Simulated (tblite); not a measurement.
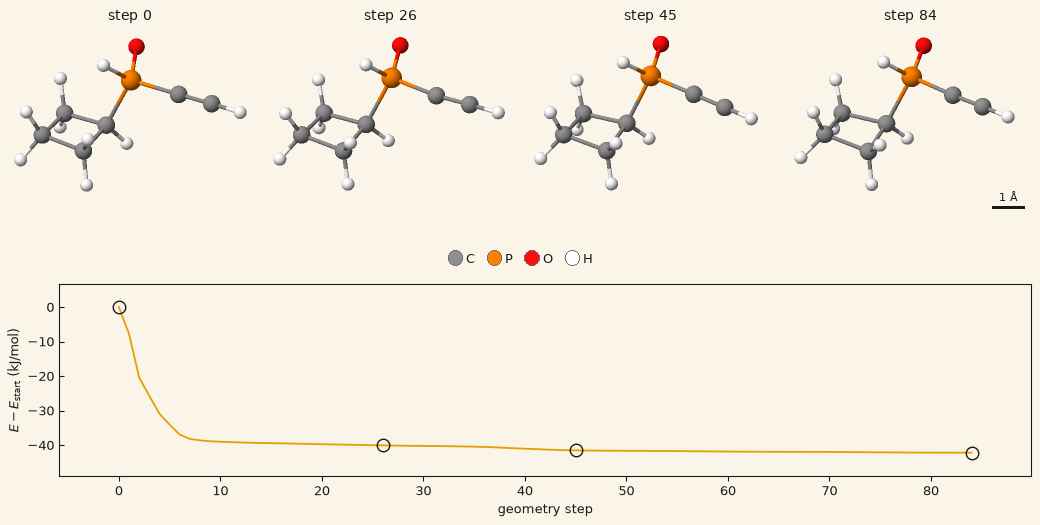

Frames of a relaxation of C6H9OP, marked on the history of the run. A ball-and-stick model, seen at a tilt.

Theory: GFN2-xTB geometry optimisation, gas phase in tblite. 

Describe the path.

Answer. The largest move after the best rigid fit is that of an H atom, 0.50 Å. By element the largest moves are H 0.50 Å, C 0.36 Å, O 0.28 Å, P 0.23 Å. Among the contacts that change: O–P 1.514 → 1.462 Å, H–P 1.430 → 1.394 Å, C–H 1.127 → 1.091 Å, C–C 1.505 → 1.536 Å. Among the angles between lasting bonds that change: C–P–H 109.2° → 101.5°, C–C–H 110.2° → 116.0°, O–P–C 110.2° → 115.8°. Over 84 geometry steps the energy falls by 42.2 kJ/mol. The run took 0.44 s on 1 thread of Arm Neoverse V2 (shared host). From step 0 to 26: H atoms move most (0.13 Å), energy −40.1 kJ/mol. From step 26 to 45: an H atom moves most (0.32 Å), energy −1.43 kJ/mol. From step 45 to 84: an H atom moves most (0.23 Å), energy −0.67 kJ/mol.

| step | E − E(0), kJ/mol |
| --- | --- |
| 0 | 0.00 |
| 1 | -7.79 |
| 2 | -20.41 |
| 3 | -25.71 |
| 4 | -30.92 |
| 5 | -34.06 |
| 6 | -36.95 |
| 7 | -38.21 |
| 8 | -38.62 |
| 9 | -38.88 |
| 10 | -39.01 |
| 14 | -39.38 |
| 18 | -39.61 |
| 22 | -39.84 |
| 26 | -40.08 |
| 29 | -40.19 |
| 33 | -40.33 |
| 37 | -40.63 |
| 41 | -41.15 |
| 45 | -41.51 |
| 49 | -41.63 |
| 53 | -41.69 |
| 57 | -41.79 |
| 61 | -41.88 |
| 65 | -41.93 |
| 68 | -41.95 |
| 72 | -42.01 |
| 76 | -42.11 |
| 80 | -42.17 |
| 84 | -42.18 |
